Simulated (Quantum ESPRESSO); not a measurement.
## NaLaTe2 (invented, started as CuAu-ordered zincblende): deformation potentials from strained cells

What does a small strain do to the gap and valleys of NaLaTe2 (invented, started as CuAu-ordered zincblende)? The cell was relaxed beforehand at this level; its volume lies 16.8 % under that of the starting entry.

Main program and level: Quantum ESPRESSO 7.5; DFT PBEsol, scalar-relativistic, plane waves, GBRV ultrasoft pseudopotentials.

### 1. The structure

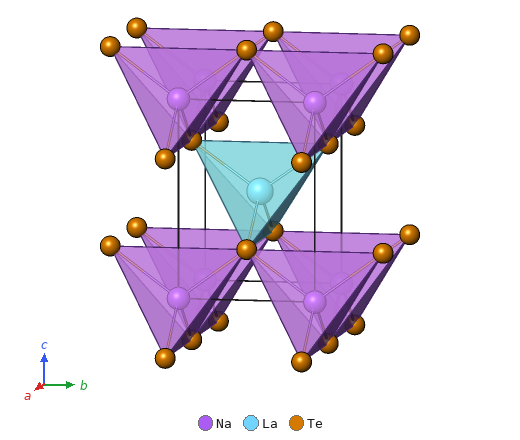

The starting structure, seen slightly off an axis (sodium purple, lanthanum blue, tellurium orange). Some periodic images of atoms are drawn too.

Structure file:

```cif
data_structure
_symmetry_space_group_name_H-M 'P 1'
_symmetry_Int_Tables_number 1
_cell_length_a 4.9909
_cell_length_b 4.9909
_cell_length_c 7.2285
_cell_angle_alpha 90.000
_cell_angle_beta 90.000
_cell_angle_gamma 90.000
_cell_volume 180.06
loop_
_atom_site_label
_atom_site_type_symbol
_atom_site_fract_x
_atom_site_fract_y
_atom_site_fract_z
_atom_site_occupancy
Na1 Na 0.00000 0.00000 0.00000 1
La2 La 0.50000 0.50000 0.50000 1
Te3 Te 0.00000 0.50000 0.25377 1
Te4 Te 0.50000 0.00000 0.74623 1
```

### 2. Ground state

The self-consistent density of the unstrained cell, on which its band runs build.

Input file scf.in:

```
 &control
    calculation='scf',
    prefix='x',
    outdir='./tmp',
    pseudo_dir='./pseudo',
    tprnfor=.true.,
    tstress=.true.,
 /
 &system
    ibrav=0,
    nat=4,
    ntyp=3,
    ecutwfc=45.0,
    ecutrho=270.0,
    occupations='fixed',
    nbnd=18,
 /
 &electrons
    conv_thr=1.0d-12,
    mixing_beta=0.7,
    electron_maxstep=100,
 /
ATOMIC_SPECIES
 Na     22.9898  Na.upf
 La    138.9055  La.upf
 Te    127.6000  Te.upf
CELL_PARAMETERS angstrom
     4.990929719    0.000000000    0.000000000
     0.000000000    4.990929719    0.000000000
     0.000000000    0.000000000    7.228454921
ATOMIC_POSITIONS crystal
 Na     0.000000000   0.000000000   0.000000000
 La     0.500000000   0.500000000   0.500000000
 Te     0.000000000   0.500000000   0.253769319
 Te     0.500000000   0.000000000   0.746230681
K_POINTS automatic
 6 6 4 0 0 0
```

On the command line:

```
$ OMP_NUM_THREADS=1 mpirun -n 4 pw.x -nk 4 -in scf.in > scf.out
```

What it wrote:

```text
Program PWSCF v.7.5

     This program is part of the open-source Quantum ESPRESSO suite
     for quantum simulation of materials; please cite
         "P. Giannozzi et al., J. Phys.:Condens. Matter 21 395502 (2009);
         "P. Giannozzi et al., J. Phys.:Condens. Matter 29 465901 (2017);
         "P. Giannozzi et al., J. Chem. Phys. 152 154105 (2020);
     in publications or presentations arising from this work. More details at

     Message from routine setup:
[...]
Computing stress (Cartesian axis) and pressure

     negative rho (up, down):  5.522E-02 0.000E+00
          total   stress  (Ry/bohr**3)                   (kbar)     P=       -0.01
  -0.00000008   0.00000000   0.00000000           -0.01        0.00        0.00
   0.00000000  -0.00000008   0.00000000            0.00       -0.01        0.00
   0.00000000   0.00000000  -0.00000001            0.00        0.00       -0.00

     Writing all to output data dir ./tmp/x.save/ :
     XML data file, charge density, pseudopotentials, collected wavefunctions

   JOB DONE.
[key lines of the parts left out:]
!    total energy              =    -250.52781527 Ry
convergence has been achieved in  20 iterations
```

Elapsed: 47 s, on 4 MPI ranks of Arm Neoverse V2, shared host; peak memory 0.34 GiB.

This step gave:

```
free energy                  : -3408.6046 eV
energy per atom              : -852.1511 eV
volume per atom              : 45.01 Å³
pressure                     : -6.67e-4 GPa
gap on the ground-state mesh : 2.178 eV
```

At this level the gap is 2.18 eV on the k-mesh of the self-consistent run, which can miss the band edges.

### 3. Curvature at the band edges

Central differences along 13 directions give the curvature at each extremum. Two step lengths are used, which the caption names.

Input file bands.in:

```
 &control
  verbosity = 'high'
    calculation='bands',
    prefix='x',
    outdir='./tmp',
    pseudo_dir='./pseudo',
 /
 &system
  nbnd = 26
    ibrav=0,
    nat=4,
    ntyp=3,
    ecutwfc=45.0,
    ecutrho=270.0,
    occupations='fixed',
 /
 &electrons
  diago_full_acc = .true.
  diago_thr_init = 1.0d-9
    conv_thr=1.0d-12,
    mixing_beta=0.7,
    electron_maxstep=100,
 /
ATOMIC_SPECIES
 Na     22.9898  Na.upf
 La    138.9055  La.upf
 Te    127.6000  Te.upf
CELL_PARAMETERS angstrom
     4.990929719    0.000000000    0.000000000
     0.000000000    4.990929719    0.000000000
     0.000000000    0.000000000    7.228454921
ATOMIC_POSITIONS crystal
 Na     0.000000000   0.000000000   0.000000000
 La     0.500000000   0.500000000   0.500000000
 Te     0.000000000   0.500000000   0.253769319
 Te     0.500000000   0.000000000   0.746230681
K_POINTS crystal
 212
   0.000000000  0.000000000  0.000000000 1
   0.006354649  0.000000000  0.000000000 1
   0.000000000  0.006354649  0.000000000 1
   0.000000000  0.000000000  0.009203555 1
   0.004493415  0.004493415  0.000000000 1
   0.004493415 -0.004493415  0.000000000 1
   0.004493415  0.000000000  0.006507896 1
   0.004493415  0.000000000 -0.006507896 1
      [... 204 more points cut here ...]
```

On the command line:

```
$ OMP_NUM_THREADS=1 mpirun -n 4 pw.x -nk 4 -in bands.in > bands.out
```

What it wrote:

```text
[banner, memory and clock lines left out]
Program PWSCF v.7.5

     Atomic positions and unit cell read from directory:
     ./tmp/x.save/

     Message from routine setup:
     using ibrav=0 with symmetry is DISCOURAGED, use correct ibrav instead

     G-vector sticks info

     bravais-lattice index     =            0
     lattice parameter (alat)  =       9.4315  a.u.
     unit-cell volume          =    1215.0803 (a.u.)^3
     number of atoms/cell      =            4
     number of atomic types    =            3
     number of electrons       =        32.00
[...]
k = 0.0064 0.0000 0.0000 (  6169 PWs)   bands (ev):

[...]
5.7548   5.7837

          k = 0.0000 0.0064 0.0000 (  6169 PWs)   bands (ev):

[...]
5.7548   5.7837

          k = 0.0000 0.0000 0.0064 (  6173 PWs)   bands (ev):

[...]
5.7548   5.7843

     [... levels at further points cut ...]
          k = 0.3699 0.2965-0.0367 (  6207 PWs)   bands (ev):

[...]
-6.5044  -6.4050   0.9550   1.1093   1.7012   1.8814   1.9497   2.1826
     4.8609   5.0343   5.2922   5.3228   5.3298   5.3821   5.3941   5.4188
     5.5854   5.8181

     XML data file, pseudopotentials, collected wavefunctions
```

Run time: 1.7 min. Hardware: 4 MPI ranks; peak memory 0.27 GiB.

Numbers from this step:

```yaml
gap: 2.178 eV
least_direct_gap_at_the_extrema: 2.332 eV
```

Principal masses from central differences at 0.008 and 0.03 1/Å; none where several bands meet, where no mass tensor could be fitted or where the gap at the point is too small for a parabola; 0.04 and 0.08 1/Å away from Γ, extrapolated to zero step, since the plane-wave count jumps with k. Band extrema:

| band | point | k1 | k2 | k3 | valleys in the zone | degeneracy | E - E_VBM (eV) | direct gap there (eV) | m1 (m_e) | m2 (m_e) | m3 (m_e) | DOS mass of one valley (m_e) | conductivity mass (m_e) | non-parabolicity (1/eV) |
| --- | --- | --- | --- | --- | --- | --- | --- | --- | --- | --- | --- | --- | --- | --- |
| conduction | Γ | 0 | 0 | 0 | 1 | 1 | 2.178 | 2.332 | 0.531 | 0.531 | 0.724 | 0.589 | 0.583 | - |
| conduction | Γ-M 0.75 | 0.3773 | 0.3773 | 0 | 4 | 1 | 2.283 | 2.63 | 0.873 | 1.17 | 1.77 | 1.22 | 1.17 | - |
| valence | Z | 0 | 0 | -0.5 | 1 | 2 | 0 | 2.53 | - | - | - | - | - | - |
| valence | Γ-M 0.67 | 0.3332 | 0.3332 | 0 | 4 | 1 | -0.3395 | 2.642 | 2.03 | 3.31 | 4.43 | 3.1 | 2.94 | - |

The refined gap is 2.178 eV, within a few meV of the value on the ground-state mesh. Spin–orbit coupling is left out, and with these heavy atoms it can move the edges and change the masses.

### 4. Ground state of the strained cell: uniform, +1 %

Uniform scaling of the cell gives the volume potentials and the stiffness against it.

The cell differs from the one that the last finished run ended in (a 4.991 → 5.041 Å, b 4.991 → 5.041 Å, c 7.228 → 7.301 Å).

Input file relax.in:

```
 &control
    calculation='relax',
    prefix='x',
    outdir='./tmp',
    pseudo_dir='./pseudo',
    tprnfor=.true.,
    tstress=.true.,
    forc_conv_thr=1.5d-04,
    etot_conv_thr=1.0d-06,
    nstep=40,
 /
 &system
    ibrav=0,
    nat=4,
    ntyp=3,
    ecutwfc=45.0,
    ecutrho=270.0,
    occupations='fixed',
    nbnd=18,
 /
 &electrons
    conv_thr=1.0d-10,
    mixing_beta=0.7,
    electron_maxstep=100,
 /
 &ions
 /
ATOMIC_SPECIES
 Na     22.9898  Na.upf
 La    138.9055  La.upf
 Te    127.6000  Te.upf
CELL_PARAMETERS angstrom
     5.040839016    0.000000000    0.000000000
     0.000000000    5.040839016    0.000000000
     0.000000000    0.000000000    7.300739470
ATOMIC_POSITIONS crystal
 Na     0.000000000   0.000000000   0.000000000
 La     0.500000000   0.500000000   0.500000000
 Te     0.000000000   0.500000000   0.253769319
 Te     0.500000000   0.000000000   0.746230681
K_POINTS automatic
 4 4 4 0 0 0
```

On the command line:

```
$ OMP_NUM_THREADS=1 mpirun -n 4 pw.x -nk 4 -in relax.in > relax.out
```

What it wrote:

```text
[banner, memory and clock lines left out]
Program PWSCF v.7.5

     Message from routine setup:
     using ibrav=0 with symmetry is DISCOURAGED, use correct ibrav instead

     G-vector sticks info

     bravais-lattice index     =            0
     lattice parameter (alat)  =       9.5258  a.u.
     unit-cell volume          =    1251.8985 (a.u.)^3
     number of atoms/cell      =            4
     number of atomic types    =            3
     number of electrons       =        32.00
[...]
bfgs converged in   7 scf cycles and   6 bfgs steps
     (criteria: energy <  1.0E-06 Ry, force <  1.5E-04 Ry/Bohr)

     End of BFGS Geometry Optimization

     Final energy             =    -250.5270454587 Ry

     File ./tmp/x.bfgs deleted, as requested
Begin final coordinates

ATOMIC_POSITIONS (crystal)
[...]
Te               0.0000000000        0.5000000000        0.2577272665
Te               0.5000000000        0.0000000000        0.7422727335
End final coordinates

     XML data file, charge density, pseudopotentials, collected wavefunctions
[key lines of the parts left out:]
!    total energy              =    -250.52704546 Ry
convergence has been achieved in  10 iterations
```

Elapsed: 2.5 min, on 4 MPI ranks; peak memory 0.32 GiB.

Step by step:

| step | energy less that of the first step (eV) | largest force (eV/Å) |
| --- | --- | --- |
| 1 | 0.0000 | 0.1367 |
| 2 | -0.0007 | 0.1235 |
| 3 | -0.0015 | 0.1089 |
| 4 | -0.0024 | 0.0869 |
| 5 | -0.0033 | 0.0540 |
| 6 | -0.0040 | 0.0044 |
| 7 | -0.0040 | 0.0000 |

The atoms that moved most (Å):

| atom | dx | dy | dz | length |
| --- | --- | --- | --- | --- |
| Te4 | 0.000 | 0.000 | -0.029 | 0.029 |
| Te3 | 0.000 | 0.000 | 0.029 | 0.029 |

A gap read on the k-mesh alone can miss the band edges.

### 5. Strained cell: uniform, +1 %

The levels at the band extrema in this cell.

Input file bands.in:

```
 &control
  verbosity = 'high'
    calculation='bands',
    prefix='x',
    outdir='./tmp',
    pseudo_dir='./pseudo',
 /
 &system
  nbnd = 24
    ibrav=0,
    nat=4,
    ntyp=3,
    ecutwfc=45.0,
    ecutrho=270.0,
    occupations='fixed',
 /
 &electrons
  diago_full_acc = .true.
  diago_thr_init = 1.0d-9
    conv_thr=1.0d-10,
    mixing_beta=0.7,
    electron_maxstep=100,
 /
 ATOMIC_SPECIES
 Na     22.9898  Na.upf
 La    138.9055  La.upf
 Te    127.6000  Te.upf
CELL_PARAMETERS angstrom
     5.040839016    0.000000000    0.000000000
     0.000000000    5.040839016    0.000000000
     0.000000000    0.000000000    7.300739470
ATOMIC_POSITIONS crystal
 Na     0.000000000   0.000000000   0.000000000
 La     0.500000000   0.500000000   0.500000000
 Te     0.000000000   0.500000000   0.257727266
 Te     0.500000000   0.000000000   0.742272734
K_POINTS crystal
 4
   0.000000000  0.000000000  0.000000000 1
  -0.377252854 -0.377252854  0.000000000 1
  -0.377252854  0.377252854  0.000000000 1
   0.000000000  0.000000000  0.500000000 1
```

On the command line:

```
$ OMP_NUM_THREADS=1 mpirun -n 4 pw.x -nk 4 -in bands.in > bands.out
```

What it wrote:

```text
[banner, memory and clock lines left out]
Program PWSCF v.7.5

     Atomic positions and unit cell read from directory:
     ./tmp/x.save/

     Message from routine setup:
     using ibrav=0 with symmetry is DISCOURAGED, use correct ibrav instead

     G-vector sticks info

     bravais-lattice index     =            0
     lattice parameter (alat)  =       9.5258  a.u.
     unit-cell volume          =    1251.8985 (a.u.)^3
     number of atoms/cell      =            4
     number of atomic types    =            3
     number of electrons       =        32.00
[...]
-48.4468 -29.8901 -20.5351 -20.5351 -20.5273 -13.6355 -13.5221 -13.5221
    -7.0008  -6.6120   0.6530   1.3583   1.3583   1.4789   2.1822   2.1822
     4.4887   4.9605   5.0637   5.1124   5.1124   5.1777   5.1777   5.2263

          k =-0.3773-0.3773 0.0000 (  6414 PWs)   bands (ev):

[...]
k =-0.3773 0.3773 0.0000 (  6414 PWs)   bands (ev):

[...]
k = 0.0000 0.0000 0.3452 (  6382 PWs)   bands (ev):

[...]
-6.8999  -6.7152   0.7757   1.1650   1.2705   1.2705   2.3156   2.3156
     4.8223   5.0015   5.0417   5.0622   5.1066   5.1066   5.1776   5.1776

     XML data file, pseudopotentials, collected wavefunctions
```

Wall time 4 s (4 MPI ranks); peak memory 0.27 GiB; 16 s of CPU time.

From the highest filled level of the list; bands 1 to 16 are filled. Levels at the listed points:

| k1 | k2 | k3 | band 14 (eV) | band 15 (eV) | band 16 (eV) | band 17 (eV) | band 18 (eV) | band 19 (eV) |
| --- | --- | --- | --- | --- | --- | --- | --- | --- |
| 0 | 0 | 0 | -0.8368 | -0.1334 | -0.1334 | 2.173 | 2.645 | 2.748 |
| -0.3773 | -0.3773 | 0 | -0.5979 | -0.5181 | -0.3431 | 2.289 | 2.433 | 2.713 |
| -0.3773 | 0.3773 | 0 | -0.5979 | -0.5181 | -0.3431 | 2.289 | 2.433 | 2.713 |
| 0 | 0 | 0.5 | -1.045 | 0 | 0 | 2.507 | 2.686 | 2.726 |

### 6. Ground state of the strained cell: uniform, -1 %

The same strain reversed: the difference of the two runs gives the linear term.

The cell differs from the one that the last finished run ended in (a 5.041 → 4.941 Å, b 5.041 → 4.941 Å, c 7.301 → 7.156 Å).

Edit relax.in of step 4 so:

```diff
@@ -32,5 +32,5 @@
 CELL_PARAMETERS angstrom
-     5.040839016    0.000000000    0.000000000
-     0.000000000    5.040839016    0.000000000
-     0.000000000    0.000000000    7.300739470
+     4.941020422    0.000000000    0.000000000
+     0.000000000    4.941020422    0.000000000
+     0.000000000    0.000000000    7.156170372
 ATOMIC_POSITIONS crystal
```

On the command line:

```
$ OMP_NUM_THREADS=1 mpirun -n 4 pw.x -nk 4 -in relax.in > relax.out
```

What it wrote:

```text
[banner, memory and clock lines left out]
Program PWSCF v.7.5

     Message from routine setup:
     using ibrav=0 with symmetry is DISCOURAGED, use correct ibrav instead

     G-vector sticks info

     bravais-lattice index     =            0
     lattice parameter (alat)  =       9.3372  a.u.
     unit-cell volume          =    1178.9912 (a.u.)^3
     number of atoms/cell      =            4
     number of atomic types    =            3
     number of electrons       =        32.00
[...]
bfgs converged in   7 scf cycles and   6 bfgs steps
     (criteria: energy <  1.0E-06 Ry, force <  1.5E-04 Ry/Bohr)

     End of BFGS Geometry Optimization

     Final energy             =    -250.5269511774 Ry

     File ./tmp/x.bfgs deleted, as requested
Begin final coordinates

ATOMIC_POSITIONS (crystal)
[...]
Te               0.0000000000        0.5000000000        0.2498475805
Te               0.5000000000        0.0000000000        0.7501524195
End final coordinates

     XML data file, charge density, pseudopotentials, collected wavefunctions
[key lines of the parts left out:]
!    total energy              =    -250.52695118 Ry
convergence has been achieved in   4 iterations
```

It took 2 min on 4 MPI ranks; peak memory 0.33 GiB; 8 min of CPU time.

The steps of the relaxation:

| step | energy less that of the first step (eV) | largest force (eV/Å) |
| --- | --- | --- |
| 1 | 0.0000 | 0.1523 |
| 2 | -0.0009 | 0.1352 |
| 3 | -0.0018 | 0.1165 |
| 4 | -0.0028 | 0.0884 |
| 5 | -0.0039 | 0.0464 |
| 6 | -0.0043 | 0.0001 |
| 7 | -0.0043 | 0.0001 |

The atoms that moved most (Å):

| atom | dx | dy | dz | length |
| --- | --- | --- | --- | --- |
| Te4 | 0.000 | 0.000 | 0.028 | 0.028 |
| Te3 | 0.000 | 0.000 | -0.028 | 0.028 |

The relaxed structure:

```
CELL_PARAMETERS angstrom
4.94102 0.00000 0.00000
0.00000 4.94102 0.00000
0.00000 0.00000 7.15617
ATOMIC_POSITIONS crystal
Na 0.00000 0.00000 0.00000
La 0.50000 0.50000 0.50000
Te 0.00000 0.50000 0.24985
Te 0.50000 0.00000 0.75015
```

The relaxation ends 1.1 meV an atom lower, with a largest force of 7.0e-5 eV/Å.

### 7. Strained cell: uniform, -1 %

Edit bands.in of step 5 so:

```diff
@@ -28,5 +28,5 @@
 CELL_PARAMETERS angstrom
-     5.040839016    0.000000000    0.000000000
-     0.000000000    5.040839016    0.000000000
-     0.000000000    0.000000000    7.300739470
+     4.941020422    0.000000000    0.000000000
+     0.000000000    4.941020422    0.000000000
+     0.000000000    0.000000000    7.156170372
 ATOMIC_POSITIONS crystal
@@ -34,4 +34,4 @@
  La     0.500000000   0.500000000   0.500000000
- Te     0.000000000   0.500000000   0.257727266
- Te     0.500000000   0.000000000   0.742272734
+ Te     0.000000000   0.500000000   0.249847580
+ Te     0.500000000   0.000000000   0.750152420
 K_POINTS crystal
```

On the command line:

```
$ OMP_NUM_THREADS=1 mpirun -n 4 pw.x -nk 4 -in bands.in > bands.out
```

What it wrote:

```text
[banner, memory and clock lines left out]
Program PWSCF v.7.5

     Atomic positions and unit cell read from directory:
     ./tmp/x.save/

     Message from routine setup:
     using ibrav=0 with symmetry is DISCOURAGED, use correct ibrav instead

     G-vector sticks info

     bravais-lattice index     =            0
     lattice parameter (alat)  =       9.3372  a.u.
     unit-cell volume          =    1178.9912 (a.u.)^3
     number of atoms/cell      =            4
     number of atomic types    =            3
     number of electrons       =        32.00
[...]
-47.8578 -29.3661 -19.9516 -19.9516 -19.9465 -13.1410 -13.0164 -13.0164
    -6.6568  -6.1935   0.9646   1.7844   1.7844   1.8924   2.5795   2.5795
     4.9344   5.4115   5.5960   5.6432   5.6432   5.6988   5.7252   5.7252

          k =-0.3773-0.3773 0.0000 (  6008 PWs)   bands (ev):

[...]
k =-0.3773 0.3773 0.0000 (  6008 PWs)   bands (ev):

[...]
k = 0.0000 0.0000 0.3452 (  5892 PWs)   bands (ev):

[...]
-6.5176  -6.3365   1.0946   1.5462   1.6669   1.6669   2.7560   2.7560
     5.3057   5.4584   5.5017   5.5940   5.6355   5.6355   5.7267   5.7267

     XML data file, pseudopotentials, collected wavefunctions
```

Wall time 3.4 s (4 MPI ranks); peak memory 0.26 GiB.

From the highest filled level of the list; bands 1 to 16 are filled. Levels at the listed points:

| k1 | k2 | k3 | band 14 (eV) | band 15 (eV) | band 16 (eV) | band 17 (eV) | band 18 (eV) | band 19 (eV) |
| --- | --- | --- | --- | --- | --- | --- | --- | --- |
| 0 | 0 | 0 | -0.8636 | -0.1764 | -0.1764 | 2.179 | 2.655 | 2.84 |
| -0.3773 | -0.3773 | 0 | -0.6421 | -0.5409 | -0.3484 | 2.273 | 2.423 | 2.801 |
| -0.3773 | 0.3773 | 0 | -0.6421 | -0.5409 | -0.3484 | 2.273 | 2.423 | 2.801 |
| 0 | 0 | 0.5 | -1.089 | 0 | 0 | 2.55 | 2.702 | 2.746 |

(Continued in part 2 of 2.)

[Launcher and loader lines and one remark on files are left out of these logs.]

[Logs are printed without paths, hosts, clocks, repeated set-up lines and the standing remarks that a program may print on its own settings, such as how far it seeks lower states.]

[Hosts, paths, dates, database ids (printed as entryN), source tags and the programs' standing remarks are cut or masked in the printed files.]
